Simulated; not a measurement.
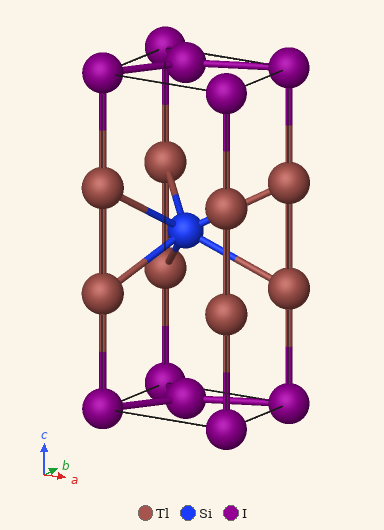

The crystal in a ball-and-stick representation, seen slightly off an axis. The frame is the conventional unit cell; atoms at its boundary are shown with their periodic copies. Cell: a = 5.36 Å, b = 5.36 Å, c = 9.61 Å, α = 90.00°, β = 90.00°, γ = 120.00°.

The model was built from a random cell made by a generator, so it need not be a real form of the compound. Earlier steps of the study may have refined or changed the cell and positions. It went into a calculation with the program.

Describe the crystal.

Answer. Its composition is Tl$_{2}$SiI$_{2}$. It belongs to space group P-6m2 (No. 187) and has a primitive hexagonal lattice. One cell contains 2 Tl, 1 Si, 2 I, 5 atoms in all. By contacts within bonding range, the coordination numbers are Tl 5, Si 6 and I 3 to 5 (mean 4.0).

Electronic-structure method: unnamed code, DFT PBE, scalar-relativistic, plane waves, PAW. Parameters: a 420 eV plane-wave basis, k-point mesh 12×12×4, Gaussian smearing of 0.1 eV, no spin polarisation.

What is the band gap, if any?

Answer. A metal: bands cross the Fermi level.

State the Bader charges by element.

Answer. Tl +0.33 e; Si -0.34 e; I -0.19 to -0.13 e.

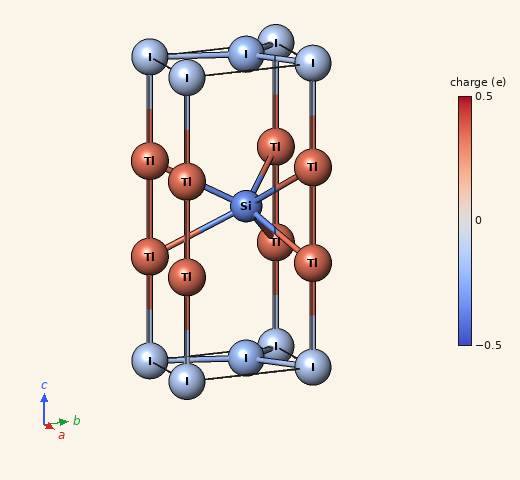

The atoms coloured by those charges. The run's cell of 5 atoms is drawn.

Is this an equilibrium geometry for the method given?

Answer. Yes. The largest force is 0.01 eV/Å. The pressure is 0.0 GPa, close to zero.

The PBE single point behind this (5 atoms in its input) took 4 min on one thread of Arm Neoverse V1, with a peak memory of 1 GiB. Launch command: `dft run input.yaml --threads 1 --pin off --max-ram 2560MiB --backend cpu --events-out ev --progress --plain --runs-dir out`. The host was shared, so the time is rough. The program was a development build.
